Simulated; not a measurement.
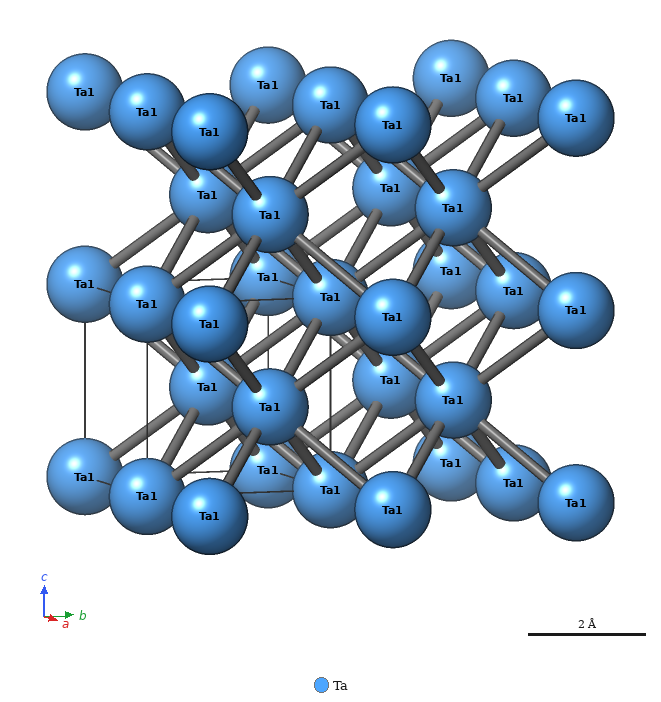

The structure as given in the input (ball-and-stick view of the cell 2 times as large as that of the calculation, set on its symmetry axes, repeated 2 × 2 × 2, seen slightly off an axis; atoms are numbered from 1 in the order of the input). An atom can appear more than once, as a periodic image. Near neighbours in the periodic cell (some may lie outside the picture): Ta has 8 Ta at 2.87 Å.

Single-point calculation, with input and output: Ta

Ta (Im-3m, 1 atom in the cell), computed with DFT PBE, scalar-relativistic, plane waves, PAW, no spin polarisation.

Figures and captions count atoms from 1; the log counts them from 0 in places.

The input
```yaml
crystal:
  lattice:
    - [-1.6549986157, 1.6549986157, 1.6549986157]
    - [1.6549986157, -1.6549986157, 1.6549986157]
    - [1.6549986157, 1.6549986157, -1.6549986157]
  atoms:
    - { symbol: Ta, position: [0.0, 0.0, 0.0] }
basis:
  ecutwfc: 420
kpoints:
  mp_grid: { grid: [8, 8, 8] }
hamiltonian:
  xc: pbe
scf:
  occupations: { method: gaussian, width: 0.1 }
output:
  forces: true
  stress: true
  eigenvalues: true
```

Hardware: 8 threads of Arm Neoverse V1, 24 GiB of memory available, shared host.

Launch command:
```bash
dft run input.yaml --threads 8 --pin off --max-ram 15360MiB --backend cpu --events-out ev --progress --plain --runs-dir out
```

What the program printed
```
Engine: dft, aarch64-unknown-linux-gnu
Pseudopotentials: kind: paw
Pseudopotential: Ta, paw, valence charge 13, recommended cutoff 420 eV (normal), Ta.paw
Functional definition: PBE
  parameter kappa = 0.804
  parameter beta = 0.06672455060314922
  exchange = pbe_x(kappa = kappa, mu = beta*pi^2/3)
  correlation = pbe_c(beta = beta)
Crystal: 1 atoms, lattice volume = 18.132 Å³
Basis set: ecut = 420 eV, 369 PW (Γ), exchange–correlation on 40×40×40 points (8 copies of the dense FFT grid, shifted against one another)
Bands: 11, of which v1, the nominal top of the filled ones, is band 7 counted from 1 (6 counted from 0)
Symmetry: 48 space group operations
Space group: Im-3m (ITA 229), of the structure as read, at distance tolerance 2.6e-5 Å
k-points: 29 of 512
Non-local potential: Ta, projectors of the file, l = 0: 3, l = 1: 2, l = 2: 2, l = 3: 1
PAW form: soft (Blöchl's): semilocal exchange-correlation on the pseudo side does not see the compensation charge
PAW one-centre angular grid: Ta, 590 points (default); XC on 64 Gauss nodes
Initial density: superposition of atomic densities (neutral atoms: chi_scale 0, normalization atom), corrected by the library's trained network
Initial wavefunctions: pseudopotential atomic-orbital guess
Functional: x = pbe(κ = 0.804, μ = 0.2195149727645171), c = pbe(β = 0.06672455060314922)
SCF iter   1: F=—  HF=-9932.274916 eV  |F-HF|=—  |Δ(HF+E_count)|=         —  Δρ=3.15e-3  dr2=9.46e-4  ethr=1.77e-3  ⟨swp⟩=5.3  Hψ=1799  notcnv=0
preconditioner: auto → none  [insulator: Δε(μ)=0.143 eV  Ē_g=8.270 eV  σ=0.100 eV  W_gap=0.66  n_scr=0 (ndim 8)  ℏωp=19.5 eV  f_vac=0.000  D(μ)=0.79/eV (n_scr^D=12)  ε∞_Penn≈6.6]
SCF iter   2: F=—  HF=-9932.274482 eV  |F-HF|=—  |Δ(HF+E_count)|=   4.34e-4  Δρ=1.22e-3  dr2=9.06e-5  ethr=7.28e-6  ⟨swp⟩=1.9  Hψ=624  notcnv=0
SCF iter   3: F=—  HF=-9932.274518 eV  |F-HF|=—  |Δ(HF+E_count)|=   3.67e-5  Δρ=2.83e-4  dr2=3.68e-6  ethr=6.97e-7  ⟨swp⟩=1.9  Hψ=351  notcnv=0
iter 4 did not close the SCF: its close was put off for the readings that it lacked (scf_convergence_deferred on its scf_iter line)
SCF iter   4: F=-9932.274522 eV  HF=-9932.274522 eV  |F-HF|=2.42e-8  |Δ(HF+E_count)|=   3.48e-6  Δρ=2.98e-5  dr2=5.44e-8  ethr=2.83e-8  ⟨swp⟩=2.4  Hψ=468  notcnv=0
iter 5 did not close the SCF: its close was put off for the readings that it lacked (scf_convergence_deferred on its scf_iter line)
SCF iter   5: F=-9932.274522 eV  HF=-9932.274522 eV  |F-HF|=8.91e-11  |Δ(HF+E_count)|=   1.95e-8  Δρ=4.77e-6  dr2=1.86e-9  ethr=4.19e-10  ⟨swp⟩=2.1  Hψ=475  notcnv=0
SCF iter   6: F=-9932.274522 eV  HF=-9932.274522 eV  |F-HF|=5.46e-12  |Δ(HF+E_count)|=  2.86e-10  Δρ=7.71e-7  dr2=3.16e-11  ethr=1.43e-11  ⟨swp⟩=2.8  Hψ=986  notcnv=0
SCF 1 converged in 6 iterations: F = -9932.274522 eV  dr2 = 3.16e-11
  greatest PAW one-centre occupation: 1.000 electrons in one spin orbital (limit 2), on the Ta atom at site 0 (counted from 0), in its partial waves of l = 0
SCF converged after 6 iterations
Free energy (F): -9932.274522 eV
Harris-Foulkes:  -9932.274522 eV  (|F-HF|=5.46e-12)
Internal energy: -9932.270567 eV  (E = F + TS)
E sigma→0 (E₀):  -9932.272544 eV
Entropy (-TS):   -0.003955 eV (-3.955 meV/atom)
Fermi energy:    18.525881 eV
--- Per-component energies (eV) ---
  E_band       = -104.918740
  E_kinetic    = 365.904283
  E_local      = -551.801621  (includes V_loc(G=0)·N_el)
  E_nonlocal   = 15.025593
  E_hartree    = 191.513576
  E_xc         = -218.425128
  E_vxc        = -204.014659  (∫ρ·V_xc dr)
  E_paw        = -8396.688622  (= ΣΔE_a)
  E_vpaw       = -113.059617  (= ΣTr[D̂ρ^β])
  E_aug_tail   = 0.000127  (compensation charges beyond the density's cutoff)
  E_ewald      = -1337.798775
  E_smearing   = -0.003955  (= −TS)
  E_closure    = -0.000000  (closes the sum)
  Σ components = -9932.274522   (vs F -9932.274522, Δ=0.00e0)
--- Forces (eV/Å), atoms counted from 1 ---
  atom   1  Ta    -0.00000000     0.00000000    -0.00000000
  max |Σ_I F_I| component: 1.40e-31 eV/Å
--- Stress (GPa, compression-positive) ---
       -0.389399       0.000000      -0.000000
        0.000000      -0.389399      -0.000000
        0.000000      -0.000000      -0.389399
  P = ⅓ Tr σ = -0.3894 GPa (-3.894 kbar)
--- Band table (eV; the first three rows and the last of 29) ---
  k-point 0: bands = ["-48.5539", "-14.5147", "-14.5147", "-14.5147", "10.6271", "19.2529", "19.2529", "19.2529", "22.5016", "22.5016", "33.0925"]
  k-point 1: bands = ["-48.5374", "-14.6961", "-14.5711", "-14.5157", "11.2950", "18.8350", "19.0736", "19.9261", "21.9698", "22.5145", "33.6194"]
  k-point 2: bands = ["-48.4977", "-15.1155", "-14.7046", "-14.5181", "12.8993", "17.9756", "18.4291", "21.8322", "21.9200", "22.6862", "33.3426"]
  k-point 28: bands = ["-48.3571", "-15.3195", "-15.3195", "-15.3195", "14.7409", "14.7409", "25.3118", "25.3118", "25.3118", "27.0534", "27.0534"]
```

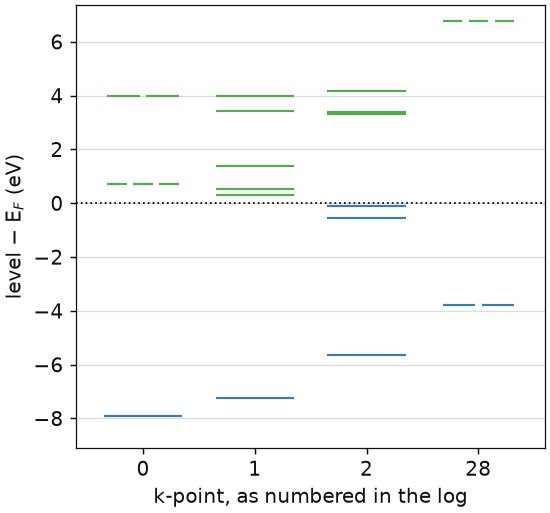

Kohn–Sham levels near the Fermi level (dotted) at the few k-points that the log prints; levels within 0.02 eV of each other stand side by side. The system is metallic on the full mesh.

Key numbers

| quantity | value |
| --- | --- |
| outcome | converged |
| space group (tolerance 0.01 Å) | Im-3m (229) |
| electrons treated | 13 |
| free energy | −9932.2745 eV |
| Fermi energy | 18.526 eV |
| gap on the k-point mesh | none (metallic) |
| pressure | −0.39 GPa |
| largest force (length of the vector) | under 0.001 eV/Å |
| peak memory | 0.26 GiB |

Notes

Spin–orbit coupling is left out, which matters for Ta.

Time and hardware: the PBE single point behind this took 0.27 s of wall time on 8 threads of Arm Neoverse V1. The machine was shared, so the time is rough. The program was a development build.
